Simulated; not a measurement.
## Electronic structure of AlCuH$_{4}$OS in real space

```yaml
atoms:
  - { symbol: Al, position_ang: [-0.5725, -1.3728, 1.1635] }
  - { symbol: Cu, position_ang: [1.1063, 0.0976, -0.3417] }
  - { symbol: O, position_ang: [0.0743, 0.2571, 1.4301] }
  - { symbol: S, position_ang: [0.2823, -1.9740, -0.6776] }
  - { symbol: H, position_ang: [1.9846, 1.3976, -0.7066] }
  - { symbol: H, position_ang: [-1.5517, -1.9525, 2.2630] }
  - { symbol: H, position_ang: [2.0963, 0.8321, -1.3341] }
  - { symbol: H, position_ang: [-0.0354, 0.9117, 2.1272] }
```

Geometry: r2SCAN-D4/def2-SVP.

Level of theory: isolated molecule in a Gaussian basis; Kohn-Sham density functional theory, functional PBE0.

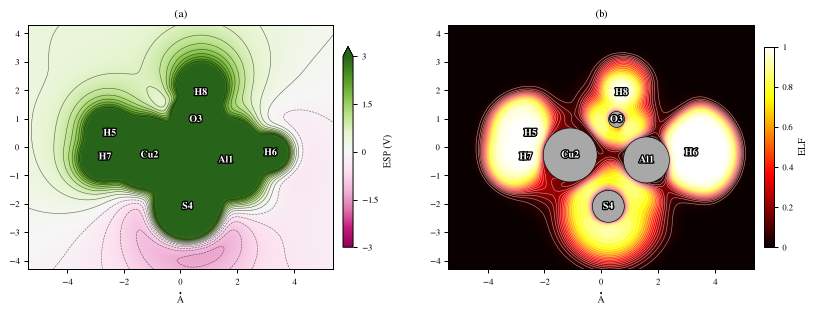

Figure 1. (a) molecular electrostatic potential; (b) electron localisation function on the molecular plane. Grey discs cover the atomic cores in the ELF map.

Question: Describe what can be read from this map.

Answer:
- The plane passes through Al, Cu, O, S and H nuclei.
- Al–O (1.77 Å): the ELF peaks at about 0.85 in the valence shell of O, 0.6 Å from its nucleus, and is about 0.50 at the midpoint.
- Cu–O (2.06 Å): the ELF peaks at about 0.85 in the valence shell of O, 0.6 Å from its nucleus, and is about 0.10 at the midpoint.
- Al–S (2.12 Å): the ELF peaks at about 0.85 in the valence shell of S, 1.0 Å from its nucleus, and is about 0.85 at the midpoint.
- Cu–S (2.25 Å): the ELF peaks at about 0.85 in the valence shell of S, 0.9 Å from its nucleus, and is about 0.45 at the midpoint.
- O–H (0.96 Å): the ELF climbs to about 1 towards the hydrogen, as it does in any bond to H (an ordinary covalent bond to hydrogen).
- In this plane, outside the dense part of the molecule, the potential is most negative (−1.4 V) near S4.

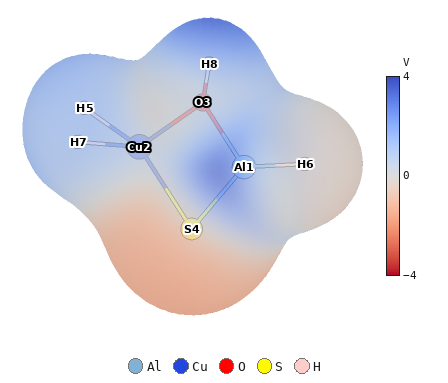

Figure 2. The electrostatic potential painted on the density surface at 0.002 e/bohr³, seen at a tilt; red is negative and blue positive.

Question: Describe the electrostatic potential map.

Answer: The most negative region (about −1.4 V) lies over S4, the most positive (about +2.9 V) over H8.

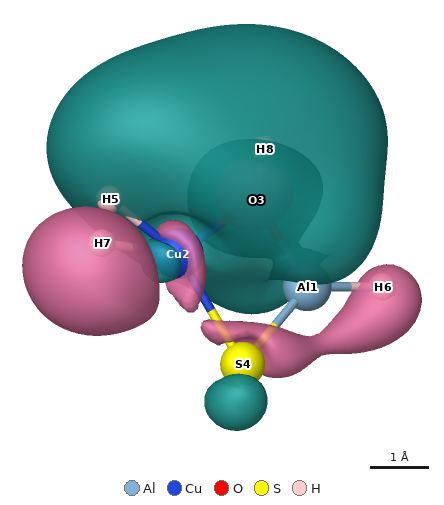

Figure 3. One frontier orbital at ±0.06 Å⁻³ᐟ² (teal and pink are the two phases), seen at a tilt.

Question: Which orbital is it: HOMO or LUMO?

Answer: The LUMO, at −0.87 eV. Its weight (Hirshfeld) is mainly on Cu2 (about 35 %), H8 (about 20 %), Al1 (about 15 %), H5 (about 10 %), H7 (about 10 %) and O3 (about 10 %); it is symmetric in the molecular plane (an in-plane orbital: σ, lone-pair or in-plane π type).

Run time: the run behind this (8 atoms in its input) took 8.7 s of wall time on 2 threads of Intel Xeon at 2.7 GHz. Command: `dft run input.yaml --threads 2 --pin off --max-ram 4350MiB --events-out events.jsonl --progress --plain --runs-dir runs`. The host was shared, so the time is rough. The program was a development build.
